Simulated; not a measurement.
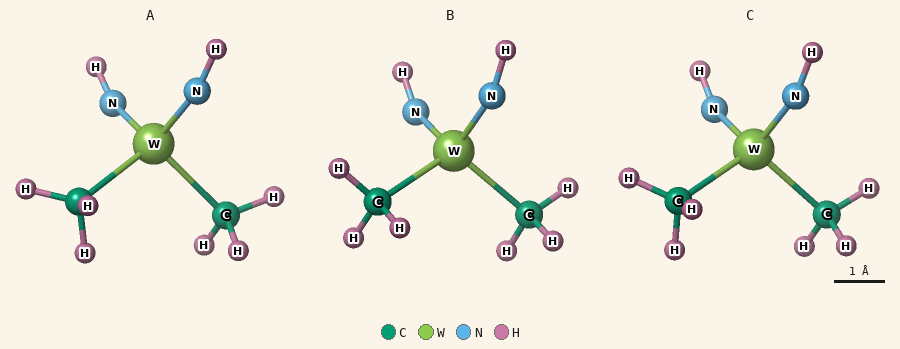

3 geometries from one relaxation of C$_{2}$H$_{8}$N$_{2}$W, in shuffled order. The picture is a ball-and-stick view, seen at a tilt.

The start comes from GFN2-xTB.

The calculation used RKS PBE0-D4/def2-TZVP. (force threshold 0.005 eV/Å; at most 150 steps)

Q: Order the frames from highest to lowest energy.

A: A, C, B. They are steps 0, 3, 12, at +0.291 eV, +0.025 eV relative to the last. An H atom moves most after the best rigid fit: 0.76 Å. By element the largest moves are H 0.76 Å, N 0.18 Å, W 0.14 Å, C 0.09 Å. Among the contacts that change: C–W 2.198 → 2.122 Å, N–W 1.784 → 1.750 Å, C–H 1.118 → 1.096 Å, H–N 1.023 → 1.008 Å. Bond angles that change, for instance: W–N–H 160.9° → 153.9°, C–W–C 107.1° → 113.8°, W–C–H 102.8° → 109.3°. Among other motions, groups turn about C–W by about 40°. After 12 geometry steps the energy has fallen by 0.291 eV. Largest force component: 1.1 eV/Å at the start, 0.0021 eV/Å at the end. The run took 45 s on 4 threads of Arm Neoverse V2, on a shared host.
